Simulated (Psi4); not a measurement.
**Geometry relaxation, with input and output: IBr (part 1 of 3)**

System: IBr (iodine monobromide).
Method: B97-1/STO-3G, RKS (Psi4 1.11).

The geometry comes from this level: GFN2-xTB.

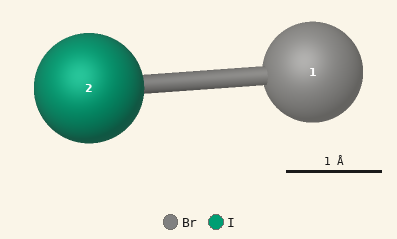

*The input geometry (ball-and-stick view, seen at a tilt; atoms are numbered from 1 in the order of the input).*

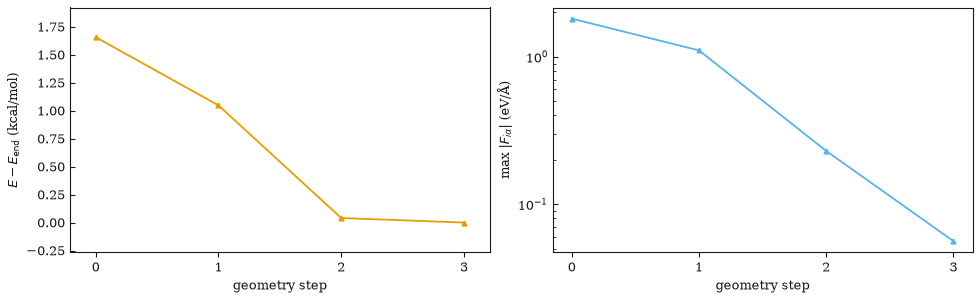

*Progress of the relaxation, step by step (steps are counted from 0).*

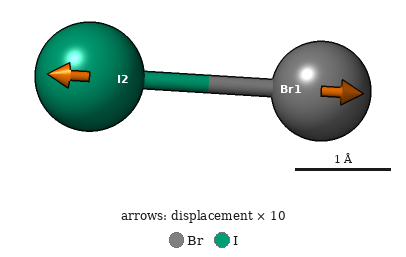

*The starting structure with the displacements as orange arrows, magnified 10 times (ball-and-stick view, seen at a tilt). The two geometries are laid on each other by the best rigid fit.*

The largest moves after the best rigid fit, 0.046 Å, are those of Br1 and I2. Largest moves by element: Br 0.046 Å, I 0.046 Å. Among the contacts that change: Br1–I2 2.458 → 2.551 Å. The energy falls by 1.66 kcal/mol in 3 geometry steps. Largest force component: 1.8 eV/Å at the start, 0.056 eV/Å at the end. (Atoms are counted from 1 in the order of the input.)

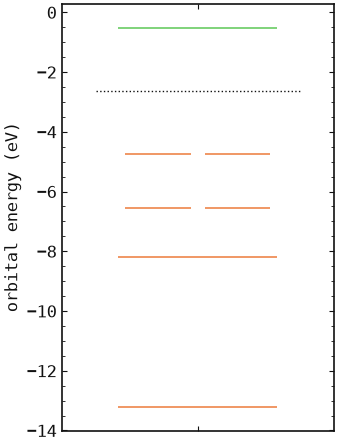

*Orbital energies near the frontier; the dotted line parts filled from empty levels, and levels within 0.02 eV of each other stand side by side.*

Highest filled −4.73 eV, lowest empty −0.51 eV, 4.22 eV apart.

The input and output of the run follow.

The input (input.dat):
```
memory 1600 mb

molecule {
  0 1
  Br     0.000000     0.000000     0.000000
  I      0.000000     0.000000     2.457970
}

set {
  basis         STO-3G
  reference     rks
  geom_maxiter  60
  g_convergence nwchem_loose
  scf_type      pk
}

optimize('b97-1')
print_variables()
```

Launched with:
```bash
psi4 -n 1 input.dat output.dat
```

What the program printed:
```
Psi4 1.11 release

gradient() will perform analytic gradient computation.

   => Loading Basis Set <=

    Name: STO-3G
    Role: ORBITAL
    Keyword: BASIS

         ---------------------------------------------------------
                                   SCF
                              RKS Reference
                        1 Threads,   1525 MiB Core
         ---------------------------------------------------------

  ==> Geometry <==

    Molecular point group: c2v
    Full point group: C_inf_v

    Geometry (in Angstrom), charge = 0, multiplicity = 1:

       Center              X                  Y                   Z               Mass
    ------------   -----------------  -----------------  -----------------  -----------------
         BR           0.000000000000     0.000000000000    -1.515514172379    78.918337600000
         I            0.000000000000     0.000000000000     0.942455827621   126.904471900000

  Running in c2v symmetry.

  Rotational constants: A = ************  B =      0.05734  C =      0.05734 [cm^-1]
  Rotational constants: A = ************  B =   1719.10614  C =   1719.10614 [MHz]
  Nuclear repulsion =  399.363591009186450

  Charge       = 0
  Multiplicity = 1
  Electrons    = 88
  Nalpha       = 44
  Nbeta        = 44

  ==> Algorithm <==

  SCF Algorithm Type is PK.
  DIIS enabled.
  MOM disabled.
  Fractional occupation disabled.
  Guess Type is SAD.
  Energy threshold   = 1.00e-08
  Density threshold  = 1.00e-08
  Integral threshold = 1.00e-12

  ==> Primary Basis <==

  Basis Set: STO-3G
    Blend: STO-3G
    Number of shells: 19
    Number of basis functions: 45
    Number of Cartesian functions: 48
    Spherical Harmonics?: true
    Max angular momentum: 2

  ==> DFT Potential <==

   => LibXC <=

    Version 7.1.2

   => Composite Functional: B97-1 <=

    B97-1 Hyb-GGA Exchange-Correlation Functional

    Deriv               =              1
    GGA                 =           TRUE
    Meta                =          FALSE

    Exchange Hybrid     =           TRUE
    MP2 Hybrid          =          FALSE

   => Exchange-Correlation Functionals <=

    1.0000       Becke 97-1

   => Exact (HF) Exchange <=

    0.2100               HF

   => LibXC Density Thresholds  <==

    XC_HYB_GGA_XC_B97_1:  1.00E-14

   => Molecular Quadrature <=

    Radial Scheme          =       TREUTLER
    Pruning Scheme         =           NONE
    Nuclear Scheme         =       TREUTLER

    Blocking Scheme        =         OCTREE
    BS radius alpha        =              1
    Pruning alpha          =              1
    Radial Points          =             75
    Spherical Points       =            302
    Total Points           =          37475
    Total Blocks           =            348
    Max Points             =            255
    Max Functions          =             40
    Weights Tolerance      =       1.00E-15

  ==> Integral Setup <==

  Using in-core PK algorithm.
   Calculation information:
      Number of atoms:                   2
      Number of AO shells:              19
      Number of primitives:             57
      Number of atomic orbitals:        48
      Number of basis functions:        45

      Integral cutoff                 1.00e-12
      Number of threads:                 1

  Performing in-core PK
  Using 1072260 doubles for integral storage.
  We computed 10979 shell quartets total.
  Whereas there are 18145 unique shell quartets.

  ==> DiskJK: Disk-Based J/K Matrices <==

    J tasked:                  Yes
    K tasked:                  Yes
    wK tasked:                  No
    Memory [MiB]:             1114
    Schwarz Cutoff:          1E-12

  Cached 100.0% of DFT collocation blocks in 0.029 [GiB].

  Minimum eigenvalue in the overlap matrix is 3.2638958059E-01.
  Reciprocal condition number of the overlap matrix is 1.8682913267E-01.
    Using symmetric orthogonalization.

  ==> Pre-Iterations <==

  SCF Guess: Superposition of Atomic Densities via on-the-fly atomic UHF (no occupation information).

   -------------------------
    Irrep   Nso     Nmo
   -------------------------
     A1        22      22
     A2         3       3
     B1        10      10
     B2        10      10
   -------------------------
    Total      45      45
   -------------------------

  ==> Iterations <==

                        Total Energy        Delta E     RMS |[F,P]|

   @RKS iter SAD: -9396.66257846304507   -9.39666e+03   0.00000e+00
   @RKS iter   1: -9398.48120863105032   -1.81863e+00   4.06900e-03 ADIIS/DIIS
   @RKS iter   2: -9398.48550907040044   -4.30044e-03   1.26239e-03 ADIIS/DIIS
   @RKS iter   3: -9398.48670635875897   -1.19729e-03   7.09020e-04 ADIIS/DIIS
   @RKS iter   4: -9398.48727844231871   -5.72084e-04   2.65041e-05 DIIS
   @RKS iter   5: -9398.48727925662570   -8.14307e-07   2.40615e-07 DIIS
   @RKS iter   6: -9398.48727925669300   -6.73026e-11   5.99664e-09 DIIS
  Energy and wave function converged.

  ==> Post-Iterations <==

   Electrons on quadrature grid:
      Ntotal   =   87.9999914484 ; deviation = -8.552e-06

    Orbital Energies [Eh]
    ---------------------

    Doubly Occupied:

       1A1  -1153.274753     2A1  -477.336290     3A1  -172.559121
       4A1  -164.700224     1B1  -164.698299     1B2  -164.698299
       5A1   -60.456075     6A1   -55.613416     2B1   -55.607785
       2B2   -55.607785     7A1   -33.480236     8A1   -30.775751
       3B1   -30.768751     3B2   -30.768751     9A1   -22.109740
       4B2   -22.108135     4B1   -22.108135     1A2   -22.103362
      10A1   -22.103361    11A1    -7.991843    12A1    -5.960180
       5B1    -5.936655     5B2    -5.936655    13A1    -5.730309
      14A1    -4.502718     6B1    -4.478414     6B2    -4.478414
      15A1    -1.665575     7B2    -1.659319     7B1    -1.659319
       2A2    -1.642942    16A1    -1.642907    17A1    -1.615654
       8B2    -1.608289     8B1    -1.608289     3A2    -1.590511
      18A1    -1.590498    19A1    -0.688632    20A1    -0.484501
      21A1    -0.306889     9B1    -0.250298     9B2    -0.250298
      10B1    -0.170655    10B2    -0.170655

    Virtual:

      22A1     0.002557

    Final Occupation by Irrep:
             A1    A2    B1    B2
    DOCC [    21,    3,   10,   10 ]
    NA   [    21,    3,   10,   10 ]
    NB   [    21,    3,   10,   10 ]

  @RKS Final Energy: -9398.48727925669300

   => Energetics <=

    Nuclear Repulsion Energy =            399.3635910091864503
    One-Electron Energy =              -13798.3381575316252565
    Two-Electron Energy =                4212.9540878237776269
    DFT Exchange-Correlation Energy =    -212.4668005580324177
    Empirical Dispersion Energy =           0.0000000000000000
    VV10 Nonlocal Energy =                  0.0000000000000000
    Total Energy =                      -9398.4872792566930002

Computation Completed

Properties will be evaluated at   0.000000,   0.000000,   0.000000 [a0]

Properties computed using the SCF density matrix

 Multipole Moments:

 ------------------------------------------------------------------------------------
     Multipole            Electronic (a.u.)      Nuclear  (a.u.)        Total (a.u.)
 ------------------------------------------------------------------------------------

 L = 1.  Multiply by 2.5417464519 to convert [e a0] to [Debye]
 Dipole X            :          0.0000000            0.0000000            0.0000000
 Dipole Y            :          0.0000000            0.0000000            0.0000000
 Dipole Z            :          5.8545481           -5.8446152            0.0099329
 Magnitude           :                                                    0.0099329

 ------------------------------------------------------------------------------------

	total time  =          1 seconds =       0.02 minutes

         ------------------------------------------------------------
                                   SCF GRAD
         ------------------------------------------------------------

  ==> Geometry <==

    Molecular point group: c2v
    Full point group: C_inf_v

    Geometry (in Angstrom), charge = 0, multiplicity = 1:

       Center              X                  Y                   Z               Mass
    ------------   -----------------  -----------------  -----------------  -----------------
         BR           0.000000000000     0.000000000000    -1.515514172379    78.918337600000
         I            0.000000000000     0.000000000000     0.942455827621   126.904471900000

  Nuclear repulsion =  399.363591009186450

  ==> Basis Set <==

  Basis Set: STO-3G
    Blend: STO-3G
    Number of shells: 19
    Number of basis functions: 45
    Number of Cartesian functions: 48
    Spherical Harmonics?: true
    Max angular momentum: 2

  ==> DirectJKGrad: Integral-Direct SCF Gradients <==

    Gradient:                    1
    J tasked:                  Yes
    K tasked:                  Yes
    wK tasked:                  No
    Integrals threads:           1
    Schwarz Cutoff:          1E-12

   => Molecular Quadrature <=

    Radial Scheme          =       TREUTLER
    Pruning Scheme         =           NONE
    Nuclear Scheme         =       TREUTLER

    Blocking Scheme        =         OCTREE
    BS radius alpha        =              1
    Pruning alpha          =              1
    Radial Points          =             75
    Spherical Points       =            302
    Total Points           =          37475
    Total Blocks           =            348
    Max Points             =            255
    Max Functions          =             40
    Weights Tolerance      =       1.00E-15

  -Total Gradient:
     Atom            X                  Y                   Z
    ------   -----------------  -----------------  -----------------
       1       -0.000000000000     0.000000000000     0.034302348955
       2        0.000000000000     0.000000000000    -0.035294163338

	total time  =          1 seconds =       0.02 minutes

    			-----------------------------------------

    			 OPTKING 3.0: for geometry optimizations

    			        with contributions from

    			-----------------------------------------

	                            ===> Fragment 1 <==

	 Z (Atomic Numbers)          Masses                          Geom
	      35.000000            78.918338          0.00000000  0.00000000 -2.86390673
	      53.000000            126.904472         0.00000000  0.00000000  1.78098340

	 - Coordinate -           - BOHR/RAD -       - ANG/DEG -
	 R(1,2)           =         4.644890           2.457970

	        --- Internal Coordinate Step in ANG or DEG, aJ/ANG or AJ/DEG ---
	-------------------------------------------------------------------------------
	           Coordinate      Previous         Force          Change          New
	           ----------      --------        ------          ------        ------
	               R(1,2)       2.45797        0.28669        0.16422       2.62219
	-------------------------------------------------------------------------------

	                                 ==> Convergence Check <==

	Measures of convergence in internal coordinates in au.

	Criteria marked as inactive (o), active & met (*), and active & unmet ( ).

	----------------------------------------------------------------------------------------------~
	   Step    Total Energy     Delta E     Max Force     RMS Force      Max Disp      RMS Disp   ~
	----------------------------------------------------------------------------------------------~
	  Convergence Criteria              o    4.50e-03 *    3.00e-03 *    5.40e-03 *    3.60e-03 *~
	----------------------------------------------------------------------------------------------~
	     1   -9398.48727926   -9.40e+03 o    3.48e-02      3.48e-02      3.10e-01      3.10e-01    ~
	----------------------------------------------------------------------------------------------

Next Geometry in Ang
	Fragment 1 (Ang)

	   Br   0.0000000000   0.0000000000  -1.5976230736
	    I   0.0000000000   0.0000000000   1.0245647288

    Structure for next step:
    Molecular point group: c2v
    Full point group: C_inf_v
```

Cost: the Psi4 run behind this (2 atoms in its input) took 7.5 s (wall time) on one thread of Intel Xeon Platinum 8581C (Emerald Rapids). The host was shared, so the time is rough.
